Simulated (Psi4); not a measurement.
## Single-point calculation of BF$_{2}$

The run: single-point calculation of BF$_{2}$, multiplicity 2, SMILES F[B]F. Method and program: r2SCAN/def2-TZVPP, UKS (Psi4 1.11).

The run did not end well. The geometry comes from this level: PBE0-D4/def2-TZVP.

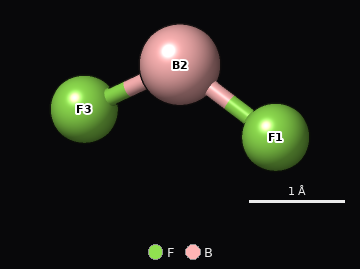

**Figure 1.** The input geometry (ball-and-stick view, seen at an oblique angle; atoms are numbered from 1 in the order of the input). Bond lengths as drawn: B–F 1.31 Å.

## Input file (run.py)
```python
import psi4

psi4.set_memory(1600000000)
psi4.set_num_threads(1)
psi4.set_output_file('output.dat', False)

molecule = psi4.geometry("""
0 2
F      0.513100    -1.044300     0.160000
B      0.279000     0.240500     0.181300
F     -0.802900     0.738900    -0.354600
symmetry c1
""")

options = {'basis': 'def2-TZVPP', 'reference': 'uks', 'scf_type': 'df', 'diis': False, 'scf_initial_accelerator': 'none', 'maxiter': 80}
psi4.set_options(options)

E = psi4.energy("r2scan")
print(f'r2scan energy: {E:.10f} Eh')
```

Machine: 1 thread of INTEL XEON PLATINUM @ 2.30GHz (Emerald Rapids), 24 GiB of memory available, shared host.

Launched with:
```bash
python run.py
```

## What the program printed
```
Psi4 1.11 release

   => Loading Basis Set <=

    Name: DEF2-TZVPP
    Role: ORBITAL
    Keyword: BASIS

         ---------------------------------------------------------
                                   SCF
                              UKS Reference
                        1 Threads,   1525 MiB Core
         ---------------------------------------------------------

  ==> Geometry <==

    Molecular point group: c1
    Full point group: Cs

    Geometry (in Angstrom), charge = 0, multiplicity = 2:

       Center              X                  Y                   Z               Mass
    ------------   -----------------  -----------------  -----------------  -----------------
         F            0.587016332226    -0.985039904816    -0.000000000000    18.998403162730
         B            0.392063775423     0.306455755493    -0.000000000000    11.009305360000
         F           -0.814211733190     0.807453138041     0.000000000000    18.998403162730

  Running in c1 symmetry.

  Rotational constants: A =      4.79437  B =      0.34283  C =      0.31995 [cm^-1]
  Rotational constants: A = 143731.64409  B =  10277.70804  C =   9591.83227 [MHz]
  Nuclear repulsion =   55.302284297814481

  Charge       = 0
  Multiplicity = 2
  Electrons    = 23
  Nalpha       = 12
  Nbeta        = 11

  ==> Algorithm <==

  SCF Algorithm Type is DF.
  DIIS disabled.
  MOM disabled.
  Fractional occupation disabled.
  Guess Type is SAD.
  Energy threshold   = 1.00e-06
  Density threshold  = 1.00e-06
  Integral threshold = 1.00e-12

  ==> Primary Basis <==

  Basis Set: DEF2-TZVPP
    Blend: DEF2-TZVPP
    Number of shells: 33
    Number of basis functions: 93
    Number of Cartesian functions: 108
    Spherical Harmonics?: true
    Max angular momentum: 3

  ==> DFT Potential <==

   => LibXC <=

    Version 7.1.2

   => Composite Functional: R2SCAN <=

    r2SCAN Meta-GGA XC Functional  (0.1021/acs.jpclett.0c02405)

    Deriv               =              1
    GGA                 =           TRUE
    Meta                =           TRUE

    Exchange Hybrid     =          FALSE
    MP2 Hybrid          =          FALSE

   => Exchange Functionals <=

    1.0000   XC_MGGA_X_R2SCAN

   => Correlation Functionals <=

    1.0000   XC_MGGA_C_R2SCAN

   => LibXC Density Thresholds  <==

    XC_MGGA_C_R2SCAN:  1.00E-15
    XC_MGGA_X_R2SCAN:  1.00E-11

   => Molecular Quadrature <=

    Radial Scheme          =       TREUTLER
    Pruning Scheme         =           NONE
    Nuclear Scheme         =       TREUTLER

    Blocking Scheme        =         OCTREE
    BS radius alpha        =              1
    Pruning alpha          =              1
    Radial Points          =             75
    Spherical Points       =            302
    Total Points           =          66177
    Total Blocks           =            551
    Max Points             =            254
    Max Functions          =             91
    Weights Tolerance      =       1.00E-15

   => Loading Basis Set <=

    Name: (DEF2-TZVPP AUX)
    Role: JKFIT
    Keyword: DF_BASIS_SCF

  ==> Integral Setup <==

  DFHelper Memory: AOs need 0.017 GiB; user supplied 0.751 GiB.
  SCF_SUBTYPE=INCORE selected. In-core MEM_DF algorithm will be used.
  Using in-core AOs.

  ==> MemDFJK: Density-Fitted J/K Matrices <==

    J tasked:                   Yes
    K tasked:                    No
    wK tasked:                   No
    Memory [MiB]:               769
    Algorithm:                 Core
    Schwarz Cutoff:           1E-12
    Mask sparsity (%):       1.1100
    Fitting Condition:        1E-10

   => Auxiliary Basis Set <=

  Basis Set: (DEF2-TZVPP AUX)
    Blend: DEF2-UNIVERSAL-JKFIT
    Number of shells: 75
    Number of basis functions: 229
    Number of Cartesian functions: 275
    Spherical Harmonics?: true
    Max angular momentum: 4

  Cached 100.0% of DFT collocation blocks in 0.366 [GiB].

  Minimum eigenvalue in the overlap matrix is 1.0526131179E-03.
  Reciprocal condition number of the overlap matrix is 2.1364259275E-04.
    Using symmetric orthogonalization.

  ==> Pre-Iterations <==

  SCF Guess: Superposition of Atomic Densities via on-the-fly atomic UHF (no occupation information).

   -------------------------
    Irrep   Nso     Nmo
   -------------------------
     A         93      93
   -------------------------
    Total      93      93
   -------------------------

  ==> Iterations <==

                           Total Energy        Delta E     RMS |[F,P]|

   @DF-UKS iter SAD:  -224.12001385551142   -2.24120e+02   0.00000e+00
   @DF-UKS iter   1:  -224.50364329051447   -3.83629e-01   5.45585e-03
   @DF-UKS iter   2:  -224.40130273918365    1.02341e-01   8.46699e-03
   @DF-UKS iter   3:  -224.17268791938449    2.28615e-01   1.32088e-02
   @DF-UKS iter   4:  -222.85520015068332    1.31749e+00   2.46839e-02
   @DF-UKS iter   5:  -221.77314477843589    1.08206e+00   3.38299e-02
   @DF-UKS iter   6:  -209.39798975707765    1.23752e+01   5.20033e-02
   @DF-UKS iter   7:  -215.02353982520862   -5.62555e+00   6.37180e-02
   @DF-UKS iter   8:  -197.31092396783995    1.77126e+01   5.53028e-02
   @DF-UKS iter   9:  -212.26524783206946   -1.49543e+01   7.32219e-02
[... 61 lines of further cycles ...]
   @DF-UKS iter  71:  -212.01346469164793   -1.60901e+01   7.41199e-02
   @DF-UKS iter  72:  -195.92337156198923    1.60901e+01   5.53943e-02
   @DF-UKS iter  73:  -212.01346469164159   -1.60901e+01   7.41199e-02
   @DF-UKS iter  74:  -195.92337156199511    1.60901e+01   5.53943e-02
   @DF-UKS iter  75:  -212.01346469163883   -1.60901e+01   7.41199e-02
   @DF-UKS iter  76:  -195.92337156199852    1.60901e+01   5.53943e-02
   @DF-UKS iter  77:  -212.01346469163769   -1.60901e+01   7.41199e-02
   @DF-UKS iter  78:  -195.92337156199957    1.60901e+01   5.53943e-02
   @DF-UKS iter  79:  -212.01346469163721   -1.60901e+01   7.41199e-02
   @DF-UKS iter  80:  -195.92337156200009    1.60901e+01   5.53943e-02

PsiException: Could not converge SCF iterations in 80 iterations.

  Failed to converge.
```

## Standard output
```
Traceback (most recent call last):
  [frames left out]
psi4.driver.p4util.exceptions.SCFConvergenceError: Could not converge SCF iterations in 80 iterations.
```

## Outcome

- outcome: not converged
- wall time: 33 s
- peak memory: 0.56 GiB

## What went wrong

The run did not converge: “psi4.driver.p4util.exceptions.SCFConvergenceError: Could not converge SCF iterations in 80 iterations.” Its last values are not results.
